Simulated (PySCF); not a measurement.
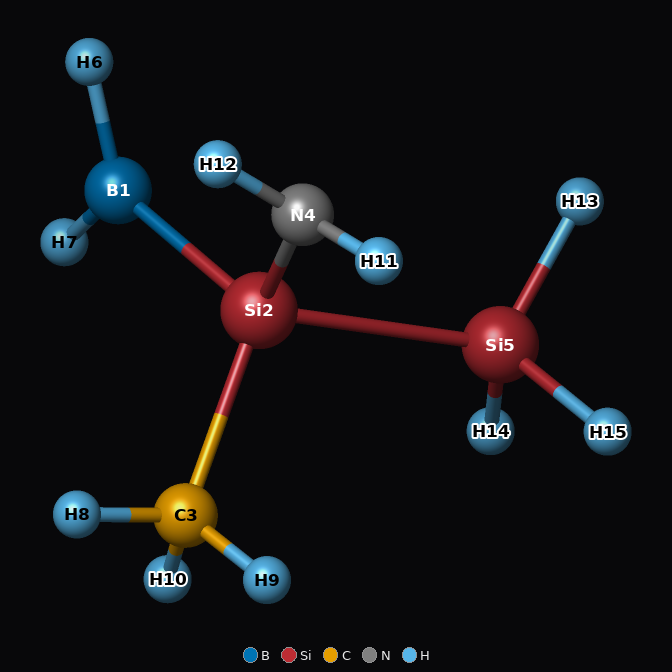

The computed structure is the end point of a GFN2-xTB optimisation. No frequency run is at hand to confirm it as a minimum. Properties computed with B3LYP/pcJ-1 indirect spin-spin coupling, non-relativistic, gas phase (PySCF 2.14.0). Isotopes: 11B, 13C, 1H, 15N, 29Si.

Give the spin–spin coupling constants of these pairs, with the number of bonds between them: B1/H7, B1/H6, Si2/Si5, B1/Si5, Si2/H6, C3/Si5.

```tsv
pair	bonds apart	J (Hz)
B1, H7	1	124.3
B1, H6	1	128.8
Si2, Si5	1	78.8
B1, Si5	2	−9.1
Si2, H6	2	−6.5
C3, Si5	2	−5.6
```

The geometry is semi-empirical. Around B, Si such bond lengths and angles can be off by a tenth of an ångström or more and by several degrees, and values that hang on the shape move with them.

Cost: the B3LYP/pcJ-1 indirect spin-spin coupling run behind this (15 atoms in its input) needed 2 min (wall time) on one thread of Arm Neoverse N1, with a peak memory of 0.99 GiB. The host was shared, so the time is rough.
